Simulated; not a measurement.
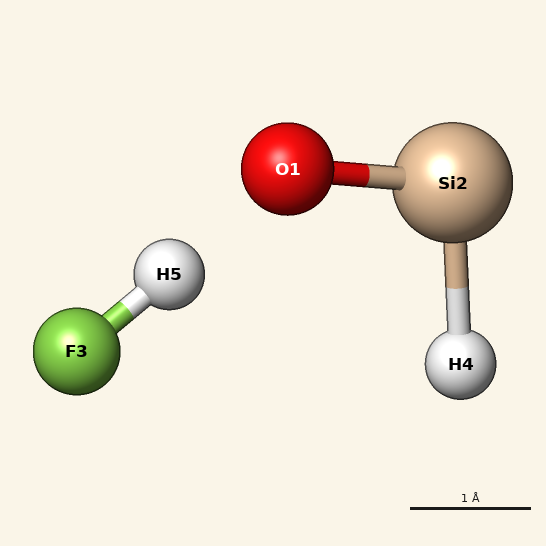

State: charge −1, singlet. The computed structure is the end point of a PBE0-D4/def2-TZVPD optimisation. No frequency run is at hand to confirm it as a minimum.

What are the angles O1–Si2–H4?

| angle | degrees |
| --- | --- |
| O1–Si2–H4 | 104.3 |

Timing: the PBE0-D4/def2-TZVPD run behind this (5 atoms in its input) needed 22 s on 2 threads of Arm Neoverse V1. The host was shared with other jobs. The program was a development build.
